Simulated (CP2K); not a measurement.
**HF/STO-3G run of NO+ (SMILES N#[O+])**

Aim: the energy change on altering one bond length of NO+ at HF/STO-3G, from 2 runs. 

The calculation is run with CP2K 2026.2.

12 further runs of the same task are left out: 10 that didn't finish, 2 set aside as unsound or not needed.

### Step 1. The molecule

NO+ has 2 atoms, charge +1, and is taken as a singlet. SMILES: `N#[O+]`. The bond length is the measured one.

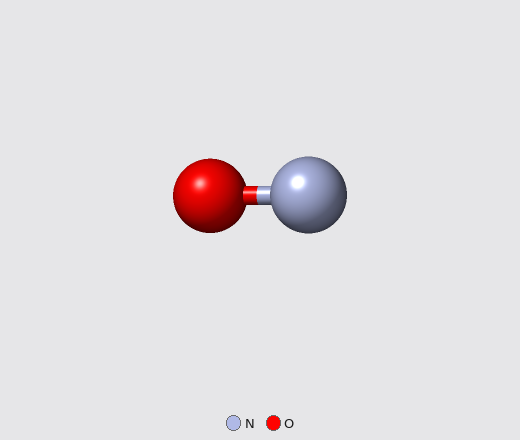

The structure, seen from a chosen angle (nitrogen light blue, oxygen red).

### Step 2. The energy at HF/STO-3G

Input file molecule.inp:

```
&global
  project molecule
  run_type ENERGY
  print_level MEDIUM
&end global

&force_eval
  method Quickstep
  &dft
    basis_set_file_name ./sto_3g.basis
    potential_file_name POTENTIAL
    charge 1
    &qs
      method GAPW
      eps_default 1.0E-10
    &end qs
    &mgrid
      cutoff 280
      rel_cutoff 50
      ngrids 4
    &end mgrid
    ! no periodic images
    &poisson
      periodic NONE
      poisson_solver MULTIPOLE
    &end poisson
    &scf
      scf_guess ATOMIC
      eps_scf 1.0E-07
      max_scf 100
      added_mos 10
      &diagonalization
        algorithm STANDARD
      &end diagonalization
      &mixing
        method DIRECT_P_MIXING
        alpha 0.4
      &end mixing
    &end scf
    ! functional
    &xc
      &xc_functional NONE
      &end xc_functional
      ! exact exchange
      &hf
        fraction 1
        &screening
          eps_schwarz 1.0E-10
        &end screening
        &memory
          max_memory 1050
        &end memory
      &end hf
    &end xc
    &print
      &moments
        periodic F
        reference COM
        max_moment 1
      &end moments
      &mo ON
        energies T
        occupation_numbers T
        ndigits 6
        &each
          qs_scf 0
        &end each
        add_last NUMERIC
      &end mo
      &lowdin ON
      &end lowdin
      &hirshfeld OFF
      &end hirshfeld
    &end print
  &end dft
  &subsys
    &cell
      abc 7 7 8.1
      periodic NONE
    &end cell
    &coord
      UNIT bohr
      N      0.0000000     0.0000000     0.0000000
      O      0.0000000     0.0000000     2.0091946
    &end coord
    &topology
      &center_coordinates
      &end center_coordinates
    &end topology
    &kind N
      basis_set STO-3G
      potential ALL
      lebedev_grid 194
      radial_grid 100
    &end kind
    &kind O
      basis_set STO-3G
      potential ALL
      lebedev_grid 194
      radial_grid 100
    &end kind
  &end subsys
&end force_eval
```

On the command line:

```
$ OMP_NUM_THREADS=1 cp2k.psmp molecule.inp > molecule.out
```

Output:

```text
CP2K| version string:                                       CP2K version 2026.2
[...]
 GLOBAL| Method name                                                        CP2K
[...]
 GLOBAL| Run type                                                         ENERGY
[...]
 *** WARNING in qs_environment.F:2210 :: More added MOs requested than     ***
 *** available. The full set of unoccupied MOs will be used. Use           ***
 *** 'ADDED_MOS -1' to always use all available MOs and to get rid of this ***
[...]
 DFT| Spin restricted Kohn-Sham (RKS) calculation                            RKS
 DFT| Multiplicity                                                             1
[...]
 DFT| Charge                                                                   1
[...]
 QS| Method:                                                                GAPW
[...]
 QS| Density cutoff [a.u.]:                                                140.0
[...]
 QS| Relative density cutoff [a.u.]:                                        25.0
[...]
                             - Atoms:                                          2
[...]
                             - Spherical basis functions:                     10
[...]
 Number of electrons:                                                         14
[...]
     1 P_Mix/Diag. 0.40E+00    0.2     0.72167492      -122.2302759944 -1.22E+02
[...]
    13 DIIS/Diag.  0.70E-07    0.1     0.00000006      -127.1825937818  1.01E-12
  *** SCF run converged in    13 steps ***
[...]
  Overlap energy of the core charge distribution:               0.00000365039853
  Self energy of the core charge distribution:               -120.70969697105313
  Core Hamiltonian energy:                                    -15.15786702979974
  Hartree energy:                                              25.91666626736967
  Exchange-correlation energy:                                  0.00000000000000
  Hartree-Fock Exchange energy:                               -14.16047177119205
[...]
                     Mulliken Population Analysis
 #  Atom  Element  Kind  Atomic population                           Net charge
       1     N        1          6.337775                              0.662225
       2     O        2          7.662225                              0.337775
 # Total charge                             14.000000                  1.000000
[...]
  Dipole moment [Debye]
    X=  0.4955464E-10 Y=  0.4955789E-10 Z= -0.3781954E+00  Total=      0.3781954
 ENERGY| Total FORCE_EVAL ( QS ) energy [hartree]           -127.182593781779389
[...]
```

Run time: 1.7 s. Hardware: 1 thread of Arm Neoverse V1, shared host; peak memory 0.28 GiB.

### Step 3. The distorted shape, same level

Input file calc.inp:

```
&FORCE_EVAL
    METHOD QS
    &DFT
        BASIS_SET_FILE_NAME ./sto_3g.basis
        POTENTIAL_FILE_NAME POTENTIAL
        CHARGE 1
        MULTIPLICITY 1
        ! Quickstep
        &QS
            METHOD GAPW
            EPS_DEFAULT 1.0E-10
        &END QS
        ! real-space grids
        &MGRID
            CUTOFF 280
            REL_CUTOFF 50
            NGRIDS 4
        &END MGRID
        &POISSON
            PERIODIC NONE
            POISSON_SOLVER MULTIPOLE
        &END POISSON
        ! self-consistent field
        &SCF
            SCF_GUESS ATOMIC
            EPS_SCF 1.0E-07
            MAX_SCF 100
            ADDED_MOS 10
            &DIAGONALIZATION
                ALGORITHM STANDARD
            &END DIAGONALIZATION
            &MIXING
                METHOD DIRECT_P_MIXING
                ALPHA 0.4
            &END MIXING
        &END SCF
        &XC
            &XC_FUNCTIONAL NONE
            &END XC_FUNCTIONAL
            &HF
                FRACTION 1
                &SCREENING
                    EPS_SCHWARZ 1.0E-10
                    SCREEN_ON_INITIAL_P F
                &END SCREENING
                &INTERACTION_POTENTIAL
                    POTENTIAL_TYPE COULOMB
                &END INTERACTION_POTENTIAL
                &MEMORY
                    MAX_MEMORY 1050
                &END MEMORY
            &END HF
        &END XC
        ! extra output
        &PRINT
            &MOMENTS
                PERIODIC F
                REFERENCE COM
                MAX_MOMENT 1
            &END MOMENTS
            &MO ON
                ENERGIES T
                OCCUPATION_NUMBERS T
                NDIGITS 6
                &EACH
                    QS_SCF 0
                &END EACH
                ADD_LAST NUMERIC
            &END MO
            &LOWDIN ON
            &END LOWDIN
            &HIRSHFELD OFF
            &END HIRSHFELD
            &MO_MOLDEN ON
                NDIGITS 8
            &END MO_MOLDEN
        &END PRINT
    &END DFT
    &SUBSYS
        ! box in angstrom
        &CELL
            ABC [angstrom] 7 7 8.2
            PERIODIC NONE
        &END CELL
        &COORD
            N      0.000000     0.000000    -0.159480
            O      0.000000     0.000000     1.063220
        &END COORD
        &TOPOLOGY
            &CENTER_COORDINATES
            &END CENTER_COORDINATES
        &END TOPOLOGY
        &KIND N
            BASIS_SET STO-3G
            POTENTIAL ALL
            LEBEDEV_GRID 194
            RADIAL_GRID 100
        &END KIND
        &KIND O
            BASIS_SET STO-3G
            POTENTIAL ALL
            LEBEDEV_GRID 194
            RADIAL_GRID 100
        &END KIND
    &END SUBSYS
&END FORCE_EVAL

&GLOBAL
    PROJECT calc
    RUN_TYPE ENERGY
    PRINT_LEVEL MEDIUM
&END GLOBAL
```

On the command line:

```
$ OMP_NUM_THREADS=1 cp2k.psmp -i calc.inp -o calc.out
```

Output:

```text
CP2K| version string:                                       CP2K version 2026.2
[...]
 GLOBAL| Method name                                                        CP2K
[...]
 GLOBAL| Run type                                                         ENERGY
[...]
 *** WARNING in qs_environment.F:2210 :: More added MOs requested than     ***
 *** available. The full set of unoccupied MOs will be used. Use           ***
 *** 'ADDED_MOS -1' to always use all available MOs and to get rid of this ***
[...]
 DFT| Spin restricted Kohn-Sham (RKS) calculation                            RKS
 DFT| Multiplicity                                                             1
[...]
 DFT| Charge                                                                   1
[...]
 QS| Method:                                                                GAPW
[...]
 QS| Density cutoff [a.u.]:                                                140.0
[...]
 QS| Relative density cutoff [a.u.]:                                        25.0
[...]
                             - Atoms:                                          2
[...]
                             - Spherical basis functions:                     10
[...]
 Number of electrons:                                                         14
[...]
     1 P_Mix/Diag. 0.40E+00    0.2     0.72761707      -121.7046666813 -1.22E+02
[...]
    13 DIIS/Diag.  0.12E-06    0.1     0.00000006      -127.1814709070 -9.66E-13
  *** SCF run converged in    13 steps ***
[...]
  Overlap energy of the core charge distribution:               0.00000003117707
  Self energy of the core charge distribution:               -120.70969697105313
  Core Hamiltonian energy:                                    -15.32635885297154
  Hartree energy:                                              25.96671864762500
  Exchange-correlation energy:                                  0.00000000000000
  Hartree-Fock Exchange energy:                               -14.01330533122714
[...]
                     Mulliken Population Analysis
 #  Atom  Element  Kind  Atomic population                           Net charge
       1     N        1          6.348643                              0.651357
       2     O        2          7.651357                              0.348643
 # Total charge                             14.000000                  1.000000
[...]
  Dipole moment [Debye]
    X= -0.2386255E-10 Y= -0.2386416E-10 Z= -0.6751939E+00  Total=      0.6751939
 ENERGY| Total FORCE_EVAL ( QS ) energy [hartree]           -127.181470906988949
[...]
```

Run time: 1.8 s. Hardware: 1 thread of Arm Neoverse V1, shared host; peak memory 0.3 GiB.

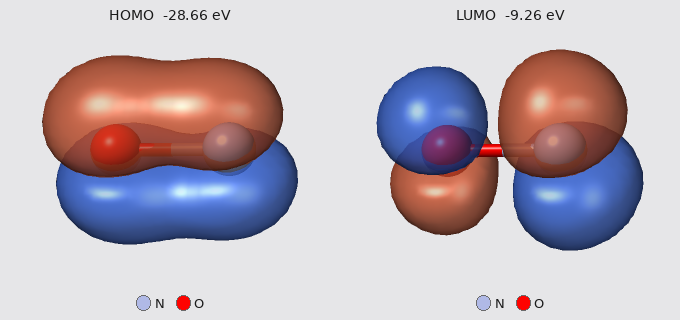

Frontier orbitals of this run, surfaces at ±0.2 Å^-3/2.

### Step 4. Results

Level: HF/STO-3G.

| quantity | value |
| --- | --- |
| first shape: total energy | -127.18259 Eh |
| first shape: HOMO energy | -30.50 eV |
| first shape: LUMO energy | -8.02 eV |
| first shape: HOMO–LUMO gap | 22.48 eV |
| distorted shape: total energy | -127.18147 Eh |
| distorted shape: HOMO energy | -28.66 eV |
| distorted shape: LUMO energy | -9.26 eV |
| distorted shape: HOMO–LUMO gap | 19.40 eV |
| energy change with the N1–O2 bond stretched from 1.063 to 1.223 Å | 0.031 eV |

What this shows: With the N1–O2 bond stretched from 1.063 to 1.223 Å the energy rises by 0.03 eV (0.7 kcal/mol). The first shape isn't relaxed at this level, so the change isn't measured from a minimum. The minimal basis adds a large error of its own.
